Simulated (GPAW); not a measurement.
# The K edge of Ge

Ge (space group Fd3̄m, No. 227), with a = 5.658 Å. Nearest to the absorbing atom are four Ge at 2.45 Å. GPAW gave the spectrum, with LDA and dipole transitions into the empty bands. One of the 16 atoms of the repeated cell carries a core hole, and the excited electron sits in the lowest empty state. The lines are broadened by a Gaussian of 1.96 eV full width that widens to 3.5 eV at 25 eV.

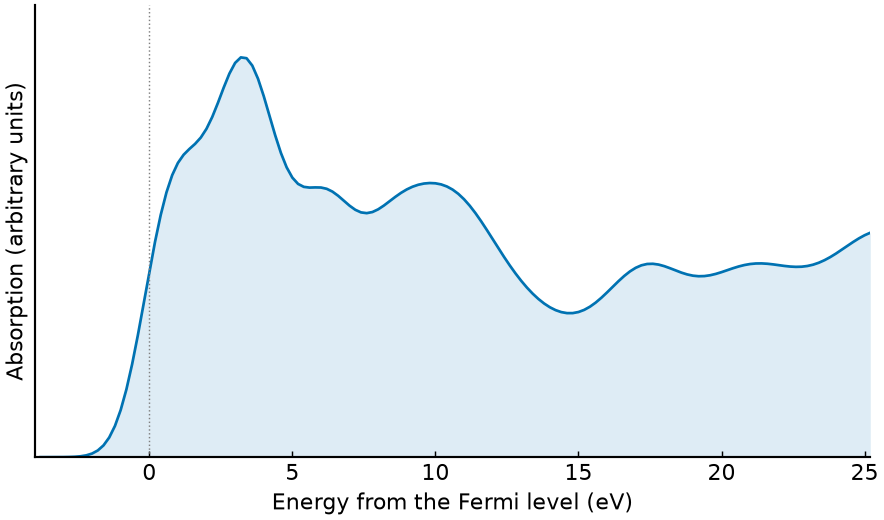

**Which states does this edge probe?** Since the electron starts in a 1s level, only empty states of p character at the Ge atom show.

**Where does the second highest maximum lie, and how high is it beside the highest?** At 9.8 eV, with 69 % of the height.

Values given without a source come from calculations.

Measured cost of the runs behind these results (GPAW, LDA, Ge, 16 atoms, cutoff 400 eV), all on 4 MPI ranks of AMD EPYC 9R45 (Zen 5), shared host:

| run | k-mesh | spectrum's k-mesh | empty bands | core hole | wall time |
| --- | --- | --- | --- | --- | --- |
| SCF | 4×4×4 | – | – | – | 11 s |
| core-level spectrum | 3×3×3 | 4×4×4 | 185 | XCH | 38 s |
